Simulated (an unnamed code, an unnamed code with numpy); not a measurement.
## KNaH2 (invented, alpha-NaFeO2 type): pressure against V/V0, fitted and tested on a withheld row

System: KNaH2 (invented, alpha-NaFeO2 type), 1 Na, 1 K and 2 H in the cell, space group R-3m. Cell as run: a = 6.435, b = 6.435, c = 6.435 Å, angles 33.1, 33.1, 33.1°, 4 atoms. From the study “KNaH2 (invented, alpha-NaFeO2 type): band edges against volume”.

Method: DFT PBEsol, scalar-relativistic, plane waves, PAW (unnamed code). Settings shared by all rows: cutoff 420 eV, 9×9×9 k-mesh. A parabola through the 4 points from -0.9 to 0.6 GPa with the conduction minimum at F gives a gap of 3.26 eV and a slope of 14 meV/GPa at zero pressure. Semilocal functionals usually give gaps that are too small, and light masses that are too light along with them. The structure was built on a prototype and is not known to exist; its stability against other structures was not tested.

The table, with one value held back:

| V/V0 | pressure (GPa) |
| --- | --- |
| 0.85 | 3.93 |
| 0.9 | 2.29 |
| 0.94 | 1.24 |
| 0.97 | 0.57 |
| 1 | -0.01 |
| 1.03 | ? |
| 1.06 | -0.94 |

Fit the rows given and predict the pressure at V/V0 = 1.03.

**Law.** The bulk modulus is B = −dP/d ln V, and it changes with volume, so the pressure is fitted as a parabola in u = ln(V/0.97). In symbols, P = c0 + c1 u + c2 u², with pressure in GPa.

**Fit.** Least squares on 6 rows gives c0 = 0.56453, c1 = -20.3267 and c2 = 38.6782.

| V/V0 | u | computed | fit | computed − fit |
| --- | --- | --- | --- | --- |
| 0.85 | -0.13206 | 3.93 | 3.923 | 0.007 |
| 0.9 | -0.074901 | 2.29 | 2.304 | -0.014 |
| 0.94 | -0.031416 | 1.24 | 1.241 | -0.001 |
| 0.97 | 0 | 0.57 | 0.565 | 0.005 |
| 1 | 0.030459 | -0.01 | -0.019 | 0.009 |
| 1.06 | 0.088728 | -0.94 | -0.935 | -0.005 |

At V = 0.97, where u = 0, the slope gives B = −dP/d ln V = 20.3 GPa. The fit crosses zero pressure at u = 0.0294, V = 0.999.

**Prediction.** At V/V0 = 1.03, u = 0.060018, so the law predicts -0.516 GPa. The computed value is -0.51 GPa, within one unit of its last digit of the prediction. The row lies between fitted rows, so this is an interpolation. The miss is of the size of the rounding of the printed values.

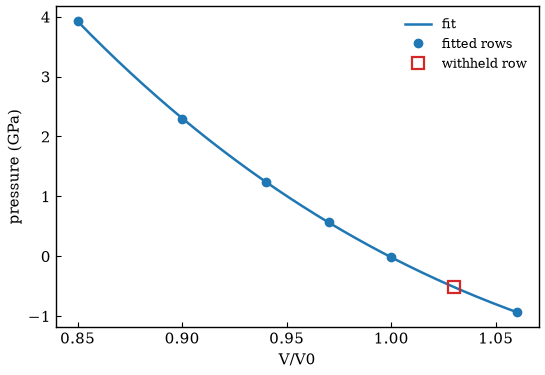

The rows, the fitted law and the withheld row.

Wall times in the study that this comes from, which may hold more runs than are used here (unnamed code, PBEsol, KNaH2, 4 atoms, cutoff 420 eV), all on 4 threads of Intel Xeon Platinum 8488C (Sapphire Rapids), shared host:

| run | k-mesh | dense mesh | runs | wall time |
| --- | --- | --- | --- | --- |
| SCF | 6×6×6 | – | 1 | 1.7 s |
| cell relaxation | 9×9×9 | – | 8 | 3.6 to 4.9 s each |
| SCF, dense-mesh levels and bands, from a saved state | 9×9×9 | 18×18×18 | 7 | 4.1 to 5 s each |
| SCF and states at listed k-points, from a saved state | 9×9×9 | – | 21 | 1.1 to 2.5 s each |

[Hosts, paths, dates, database ids (printed as entryN), source tags and the programs' standing remarks are cut or masked in the printed files.]
